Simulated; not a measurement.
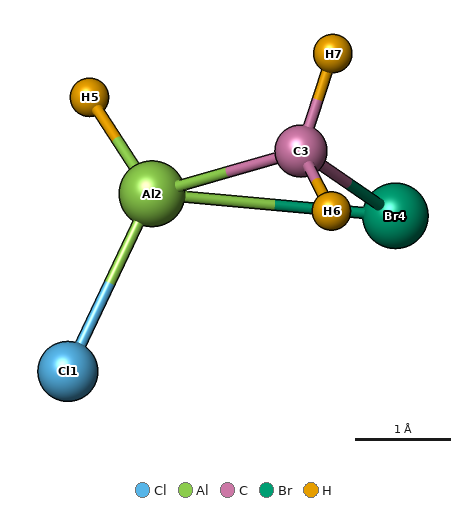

The structure (ball-and-stick view, seen at a tilt; atoms are numbered from 1 in the order of the input). Sticks mark near contacts.

**CH$_{3}$AlBrCl: one change and its effect**

System: CH$_{3}$AlBrCl.
Method of run A: RKS PBE0-D4/def2-TZVPP.

The geometry comes from this level: PBE0-D4/def2-TZVP. Text and figures count atoms from 1; the logs count them from 0 in places.

### Input file, run A
```yaml
crystal:
  periodic: [false, false, false]
  atoms:
    - {symbol: Cl, position_ang: [-2.603596, 0.099444, 0.496103]}
    - {symbol: Al, position_ang: [-0.730853, 0.605971, -0.308349]}
    - {symbol: C, position_ang: [0.827919, -0.251827, 0.483140]}
    - {symbol: Br, position_ang: [0.610521, -1.529263, -1.053973]}
    - {symbol: H, position_ang: [-0.611536, 1.712272, -1.415853]}
    - {symbol: H, position_ang: [0.739797, -0.862055, 1.377931]}
    - {symbol: H, position_ang: [1.828948, 0.157358, 0.375300]}
basis:
  gaussian: {orbitals: def2-TZVPP}
hamiltonian: {xc: pbe0, dispersion: d4}
output: {orbitals: {seedname: orbitals}}
```

Launched with:
```bash
dft run in.yaml --threads 2 --pin off --events-out ev --progress --plain --max-ram 4352MiB
```

Hardware: 2 threads of Arm Neoverse V1, 23 GiB of memory available, shared host.

### Output (run A)
```
Functional definition: PBE0
  parameter a = 0.25
  parameter kappa = 0.804
  parameter beta = 0.06672455060314922
  exchange = (1 - a)*pbe_x(kappa = kappa, mu = beta*pi^2/3) + a*exact_x
  correlation = pbe_c(beta = beta)
1395 factors; their error is unknown
mean field evaluation 1: about -90232.4928 eV, gradient 4.8e1 eV
mean field evaluation 2: about -90227.4624 eV, gradient 6.1e1 eV
mean field evaluation 4: about -90237.7163 eV, gradient 2.8e0 eV
mean field evaluation 8: about -90237.7300 eV, gradient 2.2e-2 eV
mean field evaluation 16: about -90238.1990 eV, gradient 5.2e-5 eV
mean field -90238.19904063 eV, -3316.1926490949 hartree, gradient 5.2e-5 eV, S^2 0.000000; 0 other end points of the search recorded, 0 dependent functions left out
reference -90238.19907075 eV, -3316.1926502019 hartree; 37, 37 occupied and 168, 168 virtual orbitals, 1395 factors
Total energy: -90238.35354533 eV, -3316.1983270381 hartree
```

The input of run B differs as follows (lines with − go, lines with + come):
```diff
-  gaussian: {orbitals: def2-TZVPP}
+  gaussian: {orbitals: "def2-QZVPP.json"}
```

What does this change do to the results?

The total energy of run B is 47.7 kcal/mol lower, which measures the change of settings and not a stability. The LUMO goes from −1.19 to −1.28 eV. The basis functions go from 205 to 376. On the same kind of shared host run B took about 2.7 times as long.

### Output (run B)
```
Functional definition: PBE0
  parameter a = 0.25
  parameter kappa = 0.804
  parameter beta = 0.06672455060314922
  exchange = (1 - a)*pbe_x(kappa = kappa, mu = beta*pi^2/3) + a*exact_x
  correlation = pbe_c(beta = beta)
1683 factors; their error is unknown
mean field evaluation 1: about -90233.8412 eV, gradient 5.2e1 eV
mean field evaluation 2: about -90227.4313 eV, gradient 6.9e1 eV
mean field evaluation 4: about -90240.0584 eV, gradient 3.2e0 eV
mean field evaluation 8: about -90240.0698 eV, gradient 2.6e-2 eV
mean field evaluation 16: about -90240.2671 eV, gradient 4.0e-5 eV
mean field -90240.26714845 eV, -3316.2686506556 hartree, gradient 4.0e-5 eV, S^2 0.000000; 0 other end points of the search recorded, 0 dependent functions left out
reference -90240.26718461 eV, -3316.2686519842 hartree; 37, 37 occupied and 339, 339 virtual orbitals, 1683 factors
Total energy: -90240.42165919 eV, -3316.2743288205 hartree
```

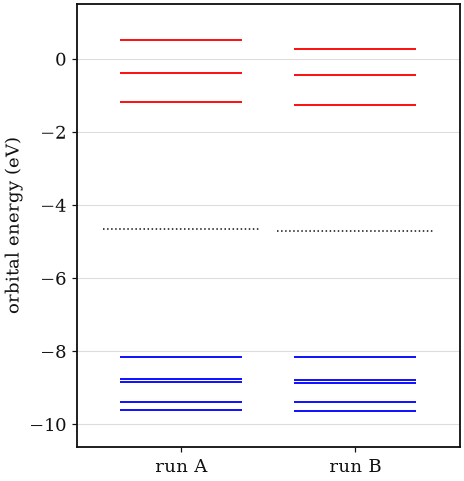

The five highest filled and three lowest empty orbital energies of the two runs; the dotted lines part filled from empty levels. The HOMO–LUMO gap is 6.96 eV in run A and 6.89 eV in run B.

### The two runs side by side

| quantity | run A | run B |
| --- | --- | --- |
| outcome | converged | converged |
| total energy (hartree) | −3316.198327 | −3316.274329 |
| HOMO (eV) | −8.15 | −8.16 |
| LUMO (eV) | −1.19 | −1.28 |
| basis functions | 205 | 376 |
| wall time (shared host) | 5.5 s | 15 s |
